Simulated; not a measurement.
# Pair distributions of amorphous HfO₂

Amorphous HfO₂ at 9.09 g/cm³. 66 atoms were held at 5000 K as a melt, then quenched to 300 K at 5 K/ps, with the pair potential of Pedone and co-workers (2006); then Hf took the place of Zr. After that cell and atoms were relaxed with PBE, which took the density from 8.71 to 9.09 g/cm³. g(r) compares the number of pairs at each distance with that of a uniform spread of atoms, here smoothed by 0.09 Å.

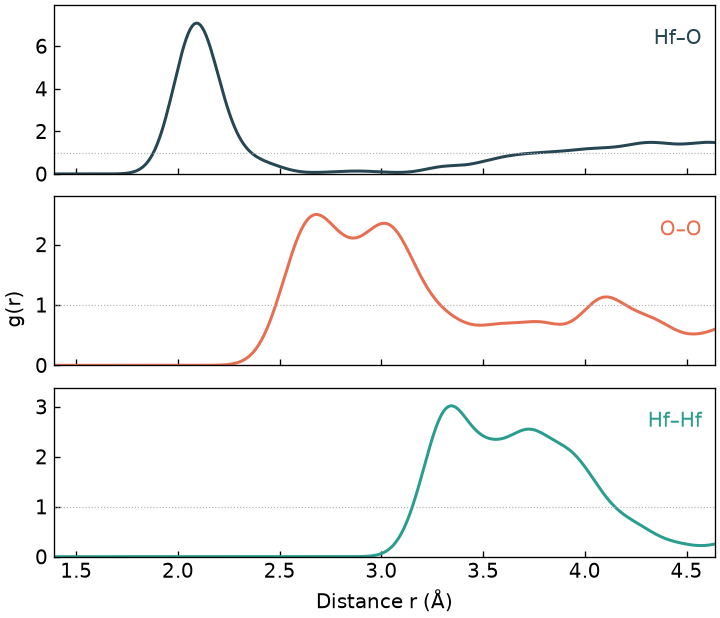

**Which pair of atoms stands closest, and where is its first peak?** Hf–O, at 2.09 Å.

**How many O neighbours has a Hf atom, and does the number depend on a cutoff?** The Hf–O bonds average 2.14 Å, with a spread of 0.11 Å. Any cutoff between 2.49 and 2.71 Å counts the same neighbours: 6.23 for each Hf atom on average.

Unless a measurement is named, the values are calculated.

Measured cost: 81 s on 4 threads of Intel Xeon Platinum 8488C (Sapphire Rapids), shared host (cell relaxation, PBE, HfO2, 66 atoms, k-mesh 1×1×1, cutoff 420 eV).
